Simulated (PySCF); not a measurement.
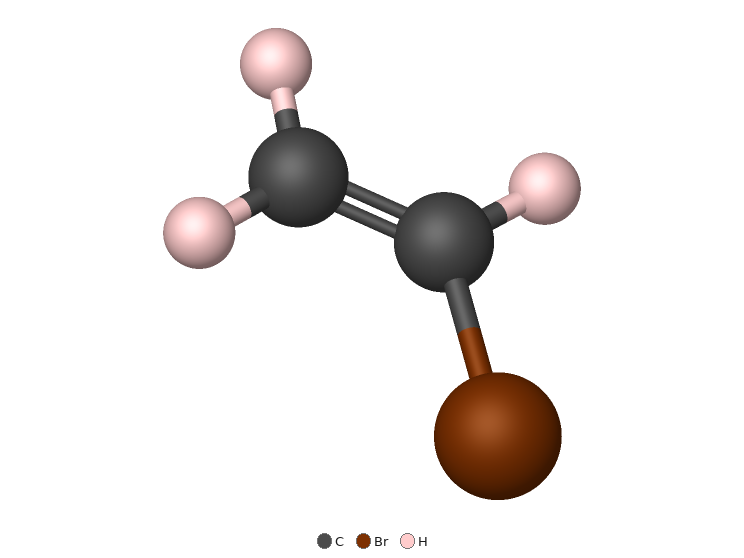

Simulated data, not a measurement (program: PySCF).

Rendered structure (ball-and-stick style).

Description:

It has 6 atoms: 2 carbon, 3 hydrogen and 1 bromine (C2H3Br). As SMILES it reads `C=CBr`. It has no ring. Among its groups: alkene, C–Br bond. The point group is Cs. All atoms lie on one plane. Coordination: 2 C trigonal planar.

Time and hardware: the PBE0-D3(BJ)/def2-SVP geometry optimisation behind this (6 atoms in its input) took 5.5 s of wall time on one thread (processor not recorded).
